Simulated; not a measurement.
```cif
data_structure
_symmetry_space_group_name_H-M 'P 1'
_symmetry_Int_Tables_number 1
_cell_length_a 6.9780
_cell_length_b 6.9864
_cell_length_c 6.9960
_cell_angle_alpha 106.246
_cell_angle_beta 106.481
_cell_angle_gamma 115.667
_cell_volume 260.84
loop_
_atom_site_label
_atom_site_type_symbol
_atom_site_fract_x
_atom_site_fract_y
_atom_site_fract_z
_atom_site_occupancy
Co1 Co 0.54615 0.64368 0.70032 1
Co2 Co 0.19813 0.59997 0.80247 1
Co3 Co 0.80302 0.40087 0.20236 1
Co4 Co 0.00127 0.00297 0.99949 1
Ni1 Ni 0.70121 0.10818 0.80424 1
Ni2 Ni 0.10563 0.29760 0.39916 1
Ni3 Ni 0.60186 0.79859 0.39852 1
Ni4 Ni 0.49487 0.49796 0.99279 1
Ru1 Ru 0.84089 0.53994 0.90177 1
Ru2 Ru 0.36309 0.07487 0.91473 1
Ru3 Ru 0.04867 0.16401 0.70109 1
Ru4 Ru 0.94615 0.84723 0.29709 1
Os1 Os 0.39821 0.20603 0.60277 1
Os2 Os 0.75928 0.25358 0.51206 1
Os3 Os 0.44234 0.35443 0.29449 1
Os4 Os 0.14654 0.43963 0.09425 1
Pt1 Pt 0.26227 0.74703 0.51137 1
Pt2 Pt 0.89380 0.70348 0.60292 1
Pt3 Pt 0.65678 0.94770 0.09127 1
Pt4 Pt 0.30079 0.90065 0.20220 1
```

Space group P1; a generated structure, not necessarily the stable one; spin-polarised.

Method: DFT r2SCAN, scalar-relativistic, plane waves, PAW.

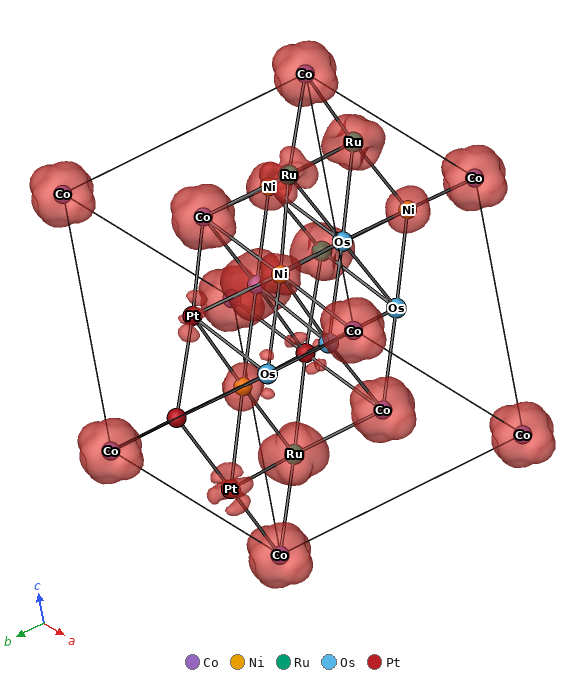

CoNiOsRuPt. Isosurfaces of the magnetisation density (up minus down) at +0.1 (red) and −0.1 e/Å³ (blue), seen at an oblique angle. Sticks mark near contacts.

In a PAW calculation such maps are meaningful between the atoms, not at the nuclei.

### Which atoms carry the moments, and with what signs?

The largest spin moments sit on Co: +2.0 μB (×4); Ru: +0.6 μB in one cell of 20 atoms, with smaller moments on other sites: Ni (up to +0.36 μB), Ru (up to +0.47 μB), Os (up to +0.18 μB) and Pt (up to +0.25 μB): parallel moments (a ferromagnetic arrangement) in this solution. The cell of the calculation (20 atoms) carries 11.7 μB of net spin moment. Only one sign reaches the isovalue.

Cost: the r2SCAN single point behind this (20 atoms in its input) took 9.5 min on 4 threads of AMD EPYC 9R45 (Zen 5), with a peak memory of 6.3 GiB. The command was `dft run input.yaml --threads 4 --pin off --max-ram 9216MiB --backend cpu --events-out ev --progress --plain --runs-dir out`. The host was shared, so the time is rough. The program was a development build.
